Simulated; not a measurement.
# Lattice dynamics of (InP)3(MgS)1 [001] superlattice, started as zinc blende

Task: relax (InP)3(MgS)1 [001] superlattice, started as zinc blende, then find its harmonic phonons.

Main program and level: unnamed code; DFT PBEsol, scalar-relativistic, plane waves, PAW.

The structure was built from a prototype and need not be the compound's stable phase.

## Step 1: The structure

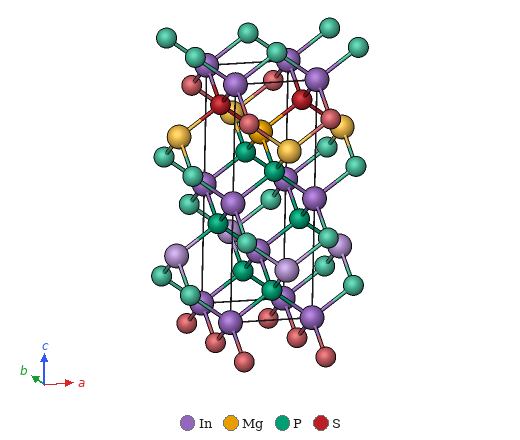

The starting structure, seen slightly off an axis (indium purple, magnesium orange, phosphorus teal, sulfur red). Some periodic images of atoms are drawn too.

As a file:

```cif
data_structure
_symmetry_space_group_name_H-M 'P 1'
_symmetry_Int_Tables_number 1
_cell_length_a 4.1065
_cell_length_b 4.1065
_cell_length_c 11.6150
_cell_angle_alpha 90.000
_cell_angle_beta 90.000
_cell_angle_gamma 90.000
_cell_volume 195.87
loop_
_atom_site_label
_atom_site_type_symbol
_atom_site_fract_x
_atom_site_fract_y
_atom_site_fract_z
_atom_site_occupancy
In1 In 0.00000 0.00000 0.00000 1
In2 In 0.50000 0.50000 0.25000 1
In3 In 0.00000 0.00000 0.50000 1
Mg4 Mg 0.50000 0.50000 0.75000 1
P5 P 0.50000 0.00000 0.12500 1
P6 P 0.00000 0.50000 0.37500 1
P7 P 0.50000 0.00000 0.62500 1
S8 S 0.00000 0.50000 0.87500 1
```

## Step 2: Rough relaxation

The start is far from rest, so a relaxation with loose tolerances brings it close first.

input.yaml reads:

```yaml
crystal:
  lattice:
    - [2.90375, 2.90375, 0.0]
    - [-2.90375, 2.90375, 0.0]
    - [0.0, 0.0, 11.615]
  atoms:
    - { symbol: In, position: [0.0, 0.0, 0.0] }
    - { symbol: In, position: [0.5, 0.5, 0.25] }
    - { symbol: In, position: [0.0, 0.0, 0.5] }
    - { symbol: Mg, position: [0.5, 0.5, 0.75] }
    - { symbol: P, position: [0.5, 0.0, 0.125] }
    - { symbol: P, position: [0.0, 0.5, 0.375] }
    - { symbol: P, position: [0.5, 0.0, 0.625] }
    - { symbol: S, position: [0.0, 0.5, 0.875] }
kpoints:
  mp_grid: { grid: [6, 6, 2] }
hamiltonian:
  xc: pbesol
scf:
  occupations: { method: gaussian, width: 0.1 }
output:
  forces: true
  stress: true
  eigenvalues: true
relax:
  adjacent_minimum: "off"
  f_tol: 0.05
  max_steps: 80
  cell: { stress_tol: 0.5 }
```

Launch:

```bash
> dft run input.yaml --threads 8 --pin off --max-ram 14336MiB --backend cpu --events-out ev --progress --plain --runs-dir out
```

Numbers of over 12 decimals in the logs are rounded to 6 here.

The program printed:

```text
The last accepted step is kept in <dir> (removed where the run ends without a failure and the disk answers)
Engine: dft, x86_64-unknown-linux-gnu
Pseudopotentials: kind: paw
Pseudopotential: In, paw, valence charge 13, recommended cutoff 420 eV (normal), In.paw
Pseudopotential: Mg, paw, valence charge 10, recommended cutoff 420 eV (normal), Mg.paw
[...]
- [-2.955363, 2.955363, 0]
    - [0, 0, 11.536657]
  atoms:
    - { symbol: In, position: [0, 0, -0.00109159] }
    - { symbol: In, position: [0.500000, 0.500000, 0.252303] }
    - { symbol: In, position: [0, 0, 0.507063] }
    - { symbol: Mg, position: [0.500000, 0.500000, 0.743248] }
    - { symbol: P, position: [0.500000, 0, 0.121275] }
    - { symbol: P, position: [0, 0.5, 0.375579] }
    - { symbol: P, position: [0.500000, 0, 0.630414] }
    - { symbol: S, position: [0, 0.5, 0.871209] }
[key lines of the parts left out:]
SCF converged after 4 iterations
Free energy (F): -21596.537138 eV
Fermi energy:    6.459974 eV
P = ⅓ Tr σ = -0.0474 GPa (-0.474 kbar)
```

It took 25 s on 8 threads of Intel Xeon Platinum 8488C (Sapphire Rapids), shared host; peak memory 0.81 GiB.

The steps of the relaxation:

```
step  energy less that of the first step (eV)  largest force component (eV/Å)  pressure (GPa)  volume (Å³)
   1                                   0.0000                          0.7184            1.47       195.87
   2                                  -0.1053                          0.1920           -0.27       200.69
   3                                  -0.1098                          0.0267           -0.05       200.00
  4*                                  -0.1107                          0.0267           -0.05       200.00
```

Relaxation steps marked * repeat the geometry before them on a plane-wave basis chosen anew for their cell, so energy and pressure can jump there.

Forces are held to the 4 operations that the run works with; a distortion that breaks them can't arise in this run.

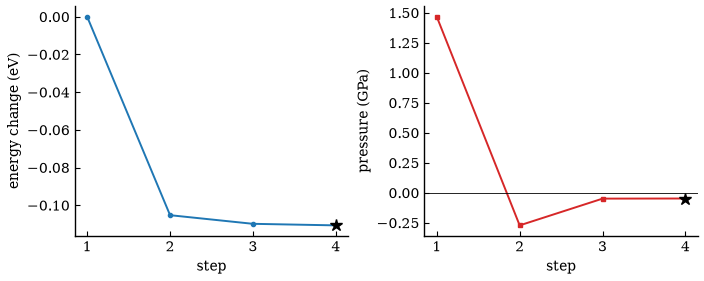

Energy and pressure along the relaxation. Stars mark steps on a basis chosen anew.

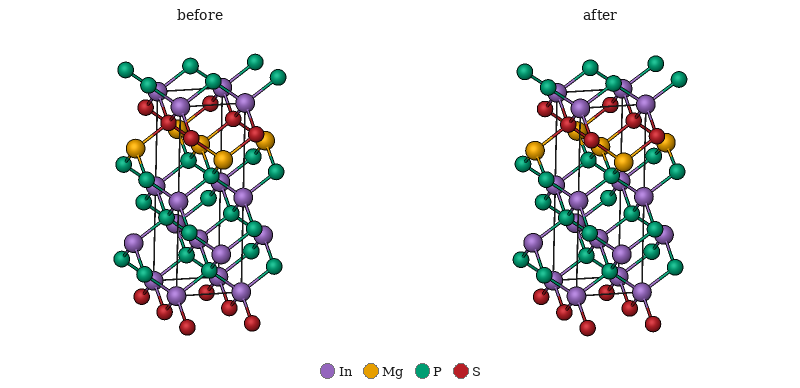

The structure before and after the relaxation, drawn at the same scale.

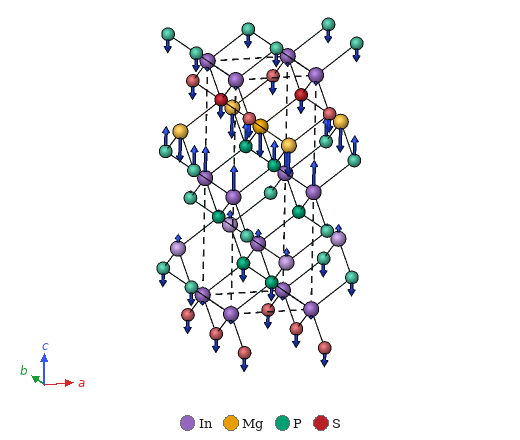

Displacements in the relaxation, exaggerated, measured against the changing cell; the longest in the cell stands for 0.08 Å. Some periodic images of atoms are drawn too.

```
conventional cell, symmetrised  before   after  change
                         a (Å)   4.107   4.148  +1.0 %
                         b (Å)   4.107   4.180  +1.8 %
                         c (Å)  11.615  11.537  -0.7 %
              volume (Å³/atom)   24.48   25.00  +2.1 %
```

The atoms that moved most (Å, as changes of fractional coordinates times the final cell):

```
atom     dx     dy      dz  length
 In3  0.000  0.000   0.081   0.081
 Mg4  0.000  0.000  -0.078   0.078
  P7  0.000  0.000   0.062   0.062
  S8  0.000  0.000  -0.044   0.044
  P5  0.000  0.000  -0.043   0.043
 In2  0.000  0.000   0.027   0.027
 In1  0.000  0.000  -0.013   0.013
  P6  0.000  0.000   0.007   0.007
```

This step gave:

```yaml
pressure: -0.04741 GPa
volume_per_atom: 25.00 Å³
gap_on_the_k_mesh: 0.4158 eV
direct_gap_on_mesh: 0.4158 eV
```

In this step the volume went from 24.48 to 25.00 Å³/atom.

## Step 3: Bringing the structure to rest

Harmonic phonons are second derivatives at a point where the forces vanish, and they are wanted at zero stress, so atoms and cell are relaxed first.

input.yaml reads:

```yaml
crystal:
  lattice:
    - [2.9330487423, 2.9330487423, 0.0]
    - [-2.9553630126, 2.9553630126, 0.0]
    - [0.0, 0.0, 11.5366569161]
  atoms:
    - { symbol: In, position: [0.0, 0.0, -0.0010915878] }
    - { symbol: In, position: [0.5, 0.5, 0.2523034416] }
    - { symbol: In, position: [0.0, 0.0, 0.5070633039] }
    - { symbol: Mg, position: [0.5, 0.5, 0.7432482978] }
    - { symbol: P, position: [0.5, 0.0, 0.1212754634] }
    - { symbol: P, position: [0.0, 0.5, 0.3755786905] }
    - { symbol: P, position: [0.5, 0.0, 0.630413581] }
    - { symbol: S, position: [0.0, 0.5, 0.8712088097] }
kpoints:
  mp_grid: { grid: [8, 8, 4] }
hamiltonian:
  xc: pbesol
scf:
  occupations: { method: gaussian, width: 0.02 }
output:
  forces: true
  stress: true
  eigenvalues: true
  write_density: true
  write_potential: true
  elf: true
  volumetric_format: npy
relax:
  adjacent_minimum: "off"
  f_tol: 0.005
  max_steps: 80
  cell: { stress_tol: 0.05 }
```

The program printed:

```text
[...]
Crystal: 8 atoms, lattice volume = 200.005 Å³
Basis set: ecut = 420 eV, 3895 PW (Γ), exchange–correlation on 60×60×160 points (8 copies of the dense FFT grid, shifted against one another)
Bands: 43, of which v1, the nominal top of the filled ones, is band 35 counted from 1 (34 counted from 0)
Symmetry: 4 space group operations
[...]
k-points: 75 of 256 (time reversal used)
[...]
SCF iter   1: F=—  HF=-21596.576563 eV  |F-HF|=—  |Δ(HF+E_count)|=         —  Δρ=4.95e-3  dr2=8.50e-2  ethr=1.77e-3  ⟨swp⟩=9.7  Hψ=15472  notcnv=0  defer=3
[...]
SCF iter   7: F=-21596.549788 eV  HF=-21596.549788 eV  |F-HF|=5.17e-8  |Δ(HF+E_count)|=   1.27e-6  Δρ=5.01e-6  dr2=6.07e-8  ethr=1.43e-10  ⟨swp⟩=17.5  Hψ=30501  notcnv=0
SCF 1 converged in 7 iterations: F = -21596.549788 eV  dr2 = 6.07e-8
[...]
relax step   1: F+E_penalty+E_count = -21596.54978782 eV  Δ(F+E_penalty+E_count) = +0.000e0 eV  max|allowed force component| = 2.628e-2 eV/Å  Δτ_max = 0.0000 Å  P = -0.048 GPa  Ω = 200.005 Å³  (7 SCF iters, dr2 threshold 1.00e-7 eV, accepted)
Crystal: 8 atoms, lattice volume = 199.826 Å³
[...]
SCF iter   5: F=-21596.549909 eV  HF=-21596.549909 eV  |F-HF|=3.53e-10  |Δ(HF+E_count)|=   5.83e-9  Δρ=1.82e-6  dr2=9.89e-9  ethr=6.16e-11  ⟨swp⟩=11.5  Hψ=22714  notcnv=0
SCF 2 converged in 5 iterations: F = -21596.549909 eV  dr2 = 9.89e-9
relax step   2: F+E_penalty+E_count = -21596.54990943 eV  Δ(F+E_penalty+E_count) = -1.216e-4 eV  max|allowed force component| = 9.270e-3 eV/Å  Δτ_max = 0.0025 Å  P = +0.003 GPa  Ω = 199.826 Å³  energy of the carried Pulay correction = +3.276e-5 eV  (5 SCF iters, dr2 threshold 4.31e-8 eV, accepted)
Crystal: 8 atoms, lattice volume = 199.821 Å³
[...]
SCF iter   5: F=-21596.549919 eV  HF=-21596.549919 eV  |F-HF|=8.62e-10  |Δ(HF+E_count)|=   1.01e-9  Δρ=5.65e-7  dr2=1.97e-9  ethr=7.67e-12  ⟨swp⟩=9.9  Hψ=20127  notcnv=0
SCF 3 converged in 5 iterations: F = -21596.549919 eV  dr2 = 1.97e-9
relax step   3: F+E_penalty+E_count = -21596.54991867 eV  Δ(F+E_penalty+E_count) = -9.239e-6 eV  max|allowed force component| = 2.114e-3 eV/Å  Δτ_max = 0.0015 Å  P = +0.004 GPa  Ω = 199.821 Å³  energy of the carried Pulay correction = +3.363e-5 eV  (5 SCF iters, dr2 threshold 5.37e-9 eV, accepted)
[...]
SCF iter   1: F=—  HF=-21596.549884 eV  |F-HF|=—  |Δ(HF+E_count)|=         —  Δρ=1.73e-6  dr2=4.95e-9  ethr=3.37e-7  ⟨swp⟩=4.1  Hψ=25374  notcnv=0
eigensolver tolerance schedule: the retry pair's looser diagonalisation over-reported the residual by 47699.82 of it (diagonalisation noise at an unbounded share of the residual, at the tolerance the schedule requests for it); recorded, not acted on — ethr = c·dr2/N_el stays at c = 1.0e-1
SCF iter   2: F=—  HF=-21596.549886 eV  |F-HF|=—  |Δ(HF+E_count)|=   2.12e-6  Δρ=1.02e-6  dr2=1.93e-9  ethr=7.07e-12  ⟨swp⟩=4.3  Hψ=9256  notcnv=0
[...]
SCF iter   4: F=-21596.549886 eV  HF=-21596.549886 eV  |F-HF|=3.64e-12  |Δ(HF+E_count)|=  1.06e-10  Δρ=1.09e-7  dr2=4.57e-11  ethr=1.00e-12  ⟨swp⟩=7.9  Hψ=20961  notcnv=0
SCF 4 converged in 4 iterations: F = -21596.549886 eV  dr2 = 4.57e-11
relax step   4: F+E_penalty+E_count = -21596.54988588 eV  Δ(F+E_penalty+E_count) = +3.279e-5 eV  max|allowed force component| = 2.117e-3 eV/Å  Δτ_max = 0.0000 Å  P = +0.004 GPa  Ω = 199.821 Å³  stress off target by 5.03e-3 GPa  SCF on the basis re-selected at this cell (its energy is not comparable with the rows above)  (4 SCF iters)
basis re-selected at this cell: Δ(F+E_penalty+E_count) = +3.279e-5 eV, ΔP = -0.000 GPa vs the last step (what re-selecting the basis moved, of the pressure what is left beyond the Pulay correction that the steps carried, after the strain that the cell walked since its last selection, with what the two solves' SCF thresholds leave and, on support functions, any second-order correction that the steps lacked; it is no m [...]
SCF converged after 4 iterations
Free energy (F): -21596.549886 eV
[...]
Internal energy: -21596.549886 eV  (E = F + TS)
E sigma→0 (E₀):  -21596.549886 eV
Fermi energy:    6.461975 eV
[...]
--- Forces (eV/Å), atoms counted from 1 ---
  atom   1  In     0.00000000    -0.00000000    -0.00071962
  atom   2  In     0.00000000     0.00000000    -0.00048606
  atom   3  In     0.00000000     0.00000000    -0.00128483
  atom   4  Mg     0.00000000     0.00000000     0.00035724
  atom   5  P      0.00000000     0.00000000     0.00049012
  atom   6  P      0.00000000    -0.00000000    -0.00013779
  atom   7  P     -0.00000000     0.00000000    -0.00033608
  atom   8  S      0.00000000    -0.00000000     0.00211696
  max |Σ_I F_I| component: 7.05e-8 eV/Å
--- Stress (GPa, compression-positive) ---
        0.004749       0.000280       0.000000
        0.000280       0.004749       0.000000
        0.000000       0.000000       0.002953
  P = ⅓ Tr σ = 0.0042 GPa (0.042 kbar)
--- Band table (eV; the first three rows and the last of 75) ---
  k-point 0: bands = [... 31 lower, 5.0568, 5.8205, 6.0066, 6.2514, 6.6725, 7.7721, 8.2350, 8.8544, ... 4 higher]
  k-point 1: bands = [... 31 lower, 5.1435, 5.3155, 5.9522, 6.1901, 7.1655, 7.8181, 8.2050, 8.5699, ... 4 higher]
  k-point 2: bands = [... 31 lower, 5.1183, 5.2322, 5.8898, 6.1212, 7.6812, 7.7560, 8.2159, 8.3836, ... 4 higher]
  k-point 74: bands = [... 31 lower, 3.6596, 3.8620, 4.3050, 4.5096, 8.3879, 8.6856, 8.7913, 8.9025, ... 4 higher]
--- Relaxed structure (3 steps of the walk, 3 accepted, 1 SCFs on fresh bases) ---
[...]
cell:  # Å, volume = 199.8214 Å³
    - [2.932469, 2.932469, 0]
    - [-2.953393, 2.953393, 0]
    - [0.0, 0, 11.536054]
  atoms:
    - { symbol: In, position: [0, 0, -0.00120168] }
    - { symbol: In, position: [0.500000, 0.5, 0.252228] }
    - { symbol: In, position: [0, 0, 0.507030] }
    - { symbol: Mg, position: [0.500000, 0.5, 0.743238] }
    - { symbol: P, position: [0.500000, 0, 0.121234] }
    - { symbol: P, position: [0, 0.5, 0.375597] }
    - { symbol: P, position: [0.500000, 0, 0.630632] }
    - { symbol: S, position: [0, 0.5, 0.871243] }
```

Run time: 55 s. Hardware: 8 threads; peak memory 1.1 GiB; 6.6 min of CPU time.

Little changed from the start: no atom moved by 0.005 Å and no cell edge by 0.1 %.

Numbers from this step:

| Item | Value |
| --- | --- |
| pressure | 0.004150 GPa |
| gap on the k-mesh | 0.4211 eV |
| volume per atom | 24.98 Å³ |
| direct gap on mesh | 0.4211 eV |

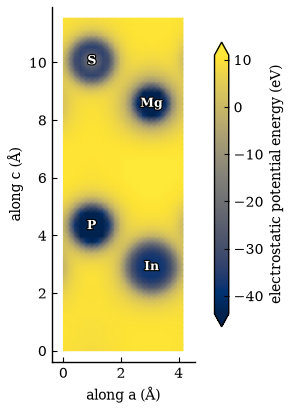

Electrostatic potential energy in the ac plane at fractional y = 0.500, with atoms of In and Mg and P and S within 0.2 Å of it. With pseudopotentials it is smooth inside the atoms' cores, unlike the true potential. The map starts off the cell's origin, so that atoms lie inside it.

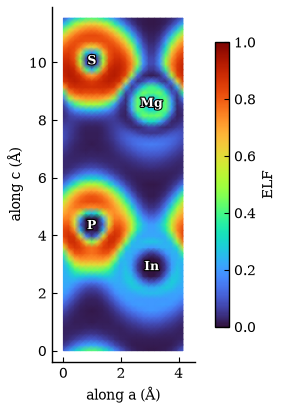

ELF in the ac plane at fractional y = 0.500, with atoms of In and Mg and P and S within 0.2 Å of it. It is the smooth field of the valence electrons, not physical close to the nuclei. The map starts off the cell's origin, so that atoms lie inside it.

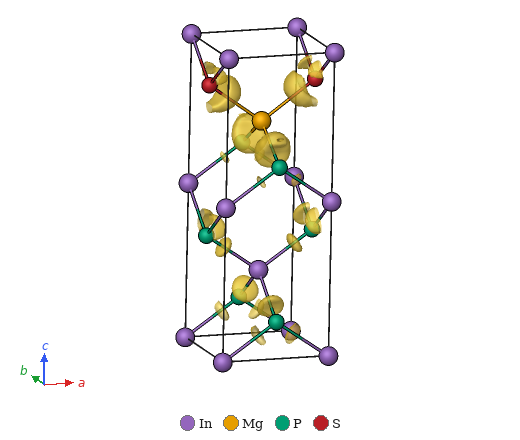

Surface of ELF = 0.85.

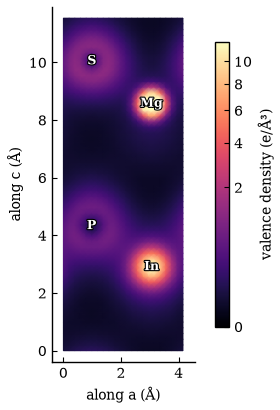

Valence density in the ac plane at fractional y = 0.500, with atoms of In and Mg and P and S within 0.2 Å of it. It is the smooth field of the valence electrons, not physical close to the nuclei. The map starts off the cell's origin, so that atoms lie inside it. The colour scale is stretched toward low values.

In this step the volume went from 25.00 to 24.98 Å³/atom.

## Step 4: Relaxing to small forces for the phonons

Phonons need a cell at rest on their own settings, so the relaxation is repeated with tight tolerances on forces and stress, using the mesh and the filling of the phonon run that follows.

input.yaml reads:

```yaml
crystal:
  lattice:
    - [2.9324694251, 2.9324694251, 0.0]
    - [-2.9533934474, 2.9533934474, 0.0]
    - [0.0, 0.0, 11.5360539695]
  atoms:
    - { symbol: In, position: [0.0, 0.0, -0.0012016829] }
    - { symbol: In, position: [0.5, 0.5, 0.2522280503] }
    - { symbol: In, position: [0.0, 0.0, 0.5070299561] }
    - { symbol: Mg, position: [0.5, 0.5, 0.7432383844] }
    - { symbol: P, position: [0.5, 0.0, 0.1212336672] }
    - { symbol: P, position: [0.0, 0.5, 0.3755968085] }
    - { symbol: P, position: [0.5, 0.0, 0.6306318052] }
    - { symbol: S, position: [0.0, 0.5, 0.8712430113] }
kpoints:
  mp_grid: { grid: [8, 8, 4] }
hamiltonian:
  xc: pbesol
scf:
  occupations: { method: fixed }
output:
  forces: true
  stress: true
  eigenvalues: true
relax:
  adjacent_minimum: "off"
  f_tol: 0.001
  max_steps: 60
  cell: { stress_tol: 0.01 }
```

The program printed:

```text
[...]
Crystal: 8 atoms, lattice volume = 199.821 Å³
Basis set: ecut = 420 eV, 3895 PW (Γ), exchange–correlation on 60×60×160 points (8 copies of the dense FFT grid, shifted against one another)
Bands: 43, of which v1, the nominal top of the filled ones, is band 35 counted from 1 (34 counted from 0)
Symmetry: 4 space group operations
[...]
k-points: 75 of 256 (time reversal used)
[...]
- [-2.953573, 2.953573, 0]
    - [0, 0, 11.536033]
  atoms:
    - { symbol: In, position: [0, 0, -0.00119121] }
    - { symbol: In, position: [0.5, 0.500000, 0.252211] }
    - { symbol: In, position: [0, 0, 0.507000] }
    - { symbol: Mg, position: [0.5, 0.500000, 0.743250] }
    - { symbol: P, position: [0.500000, 0, 0.121242] }
    - { symbol: P, position: [0, 0.500000, 0.375577] }
    - { symbol: P, position: [0.500000, 0, 0.630627] }
    - { symbol: S, position: [0, 0.500000, 0.871284] }
[key lines of the parts left out:]
SCF converged after 7 iterations
Free energy (F): -21596.549886 eV
Fermi energy:    6.250728 eV
P = ⅓ Tr σ = 0.0008 GPa (0.008 kbar)
```

It took 45 s on 8 threads; peak memory 1 GiB.

Little changed from the start: no atom moved by 0.005 Å and no cell edge by 0.1 %.

Numbers from this step:

```yaml
pressure: 8.20e-4 GPa
gap_on_the_k_mesh: 0.4208 eV
direct_gap_on_mesh: 0.4208 eV
```

The largest force component left is 0.55 meV/Å and the pressure is 0.001 GPa, within the tolerances set. The cell now holds 24.98 Å³/atom.

(Continued in part 2 of 2.)

[Logs are printed without paths, hosts, clocks, repeated set-up lines and the standing remarks that a program may print on its own settings, such as how far it seeks lower states.]

[Hosts, paths, dates, database ids (printed as entryN), source tags and the programs' standing remarks are cut or masked in the printed files.]
